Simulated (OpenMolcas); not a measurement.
**CH5BeN (BeMe(NH2)) at SOS-MP2/pcseg-1 (Cholesky decomposition, electric field -0.001 a.u., field axis y)**

What is the energy change on altering one bond length of CH5BeN (BeMe(NH2)) at SOS-MP2/pcseg-1 (Cholesky decomposition, electric field -0.001 a.u., field axis y)? 

Program for the calculation: OpenMolcas 26.06.

7 further runs of the same task are left out: 7 set aside as unsound or not needed.

### Step 1. The structure to begin with

CH5BeN: 8 atoms, total charge 0, spin state singlet. As SMILES, `[CH3][Be][NH2]`. The shape comes from GFN2-xTB, which is rough for such elements, and wasn't checked as a minimum.

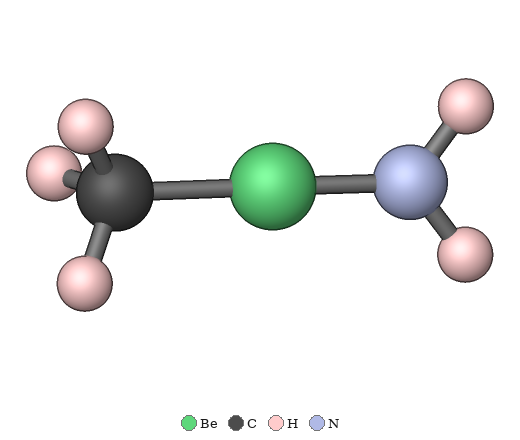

The structure, seen from a chosen angle (beryllium green, carbon dark grey, hydrogen pink, nitrogen light blue).

### Step 2. A single-point energy at SOS-MP2/pcseg-1 (Cholesky decomposition, electric field -0.001 a.u., field axis y)

The input, job.inp:

```
&gateway
  baslib=$CurrDir
  coord
  8
  angstrom
  Be       0.010610      -0.009070      -0.310080
  C       -0.001530      -0.017480       1.418010
  H        0.076390       0.971210       1.866650
  H        0.807740      -0.592530       1.864870
  H       -0.910090      -0.444960       1.840100
  N        0.006290       0.020430      -1.820140
  H        0.806980       0.031590      -2.431050
  H       -0.796400       0.040810      -2.428360
  basis=pcseg-1
  group=NoSym

&seward
  medium

&ffpt
  dipole
  Y 0.001

&scf
  prorbitals=0

&mbpt2
  sosmp2
  frozen=2
```

The basis set pcseg-1 is read from a file made from the Basis Set Exchange's data (not shown).

The run is started by

```sh
$ export MOLCAS_MEM=1860
$ pymolcas job.inp > job.log
```

The program printed:

```text
--- Start Module: gateway ---
[...]
--- Stop Module: gateway /rc=_RC_ALL_IS_WELL_ ---
[...]
      Basis functions           62
[...]
--- Start Module: scf ---
[...]
       Convergence after  10 Iterations
[...]
::    Total SCF energy                               -109.8690029173
[...]
      Total spin, S                                     0.0000000000
[...]
      Total electronic charge=   22.000000
      Total            charge=   -0.000000
[...]
      Dipole Moment (debye):
      Origin of the operator (angstrom)=    0.0037    0.0000   -0.2633
                   X=  1.3360E-02               Y= -6.8476E-02               Z= -1.1400E+00           Total=  1.1421E+00
      Quadrupole Moment (debye*angstrom):
[...]
--- Stop Module: scf /rc=_RC_ALL_IS_WELL_ ---
[...]
--- Start Module: mbpt2 ---
[...]
WARNING!
Default frozen orbitals as non valence orbitals is overwritten by user input.
Default values:   3
[...]
::    Total MBPT2 energy                             -110.2231715728
[...]
--- Stop Module: mbpt2 /rc=_RC_ALL_IS_WELL_ ---
[...]
```

It took 2.4 s on 1 thread of Arm Neoverse V2, shared host; peak memory 0.23 GiB.

### Step 3. The distorted shape at the same level

The input, job.input:

```
* CH5BeN SOS-MP2

&GATEWAY
  BasLib=$CurrDir
  Coord
  8
  angstrom
  Be       0.018399       0.089763      -0.265232
  C        0.006259       0.081353       1.462858
  H        0.076390       0.971210       1.866650
  H        0.815529      -0.493697       1.909718
  H       -0.902301      -0.346127       1.884948
  N        0.014079       0.119263      -1.775292
  H        0.814769       0.130423      -2.386202
  H       -0.788611       0.139643      -2.383512
  Basis=pcseg-1
  Group=NoSym

&SEWARD
  Medium

&FFPT
  Dipole
  Y 0.001

&SCF
  PrOrbitals=0

&MBPT2
  SOSMP2
  Frozen=2
```

The basis set pcseg-1 is read from a file made from the Basis Set Exchange's data (not shown).

The run is started by

```sh
$ export MOLCAS_MEM=1860
$ pymolcas job.input > job.log
```

The program printed:

```text
--- Start Module: gateway ---
[...]
--- Stop Module: gateway /rc=_RC_ALL_IS_WELL_ ---
[...]
      Basis functions           62
[...]
--- Start Module: scf ---
[...]
       Convergence after  10 Iterations
[...]
::    Total SCF energy                               -109.8587652576
[...]
      Total spin, S                                     0.0000000000
[...]
      Total electronic charge=   22.000000
      Total            charge=   -0.000000
[...]
      Dipole Moment (debye):
      Origin of the operator (angstrom)=    0.0113    0.0964   -0.2196
                   X=  1.9088E-02               Y=  4.5003E-03               Z= -1.0993E+00           Total=  1.0994E+00
      Quadrupole Moment (debye*angstrom):
[...]
--- Stop Module: scf /rc=_RC_ALL_IS_WELL_ ---
[...]
--- Start Module: mbpt2 ---
[...]
WARNING!
Default frozen orbitals as non valence orbitals is overwritten by user input.
Default values:   3
[...]
::    Total MBPT2 energy                             -110.2113894696
[...]
--- Stop Module: mbpt2 /rc=_RC_ALL_IS_WELL_ ---
[...]
```

It took 2.4 s on 1 thread of Arm Neoverse V2, shared host; peak memory 0.23 GiB.

### Step 4. Outcome

At SOS-MP2/pcseg-1 (Cholesky decomposition, electric field -0.001 a.u., field axis y), 2 core orbitals frozen:

| quantity | value |
| --- | --- |
| first shape: total energy | -110.22317 Eh |
| first shape: dipole moment (mean-field density) | 1.14 D |
| first shape: HOMO–LUMO gap (Hartree–Fock orbitals) | 13.96 eV |
| first shape: correlation energy (2 core orbitals frozen) | -354.2 mEh |
| distorted shape: total energy | -110.21139 Eh |
| distorted shape: dipole moment (mean-field density) | 1.10 D |
| distorted shape: HOMO–LUMO gap (Hartree–Fock orbitals) | 13.98 eV |
| distorted shape: correlation energy (2 core orbitals frozen) | -352.6 mEh |
| energy change with the C2–H3 bond shortened from 1.089 to 0.980 Å | 0.321 eV |

In words: With the C2–H3 bond shortened from 1.089 to 0.980 Å the energy rises by 0.32 eV (30.9 kJ/mol). The first shape isn't relaxed at this level, so the change isn't measured from a minimum. Mulliken charges (first shape) of the mean-field density run from -0.84 on N6 to +0.94 on Be1.
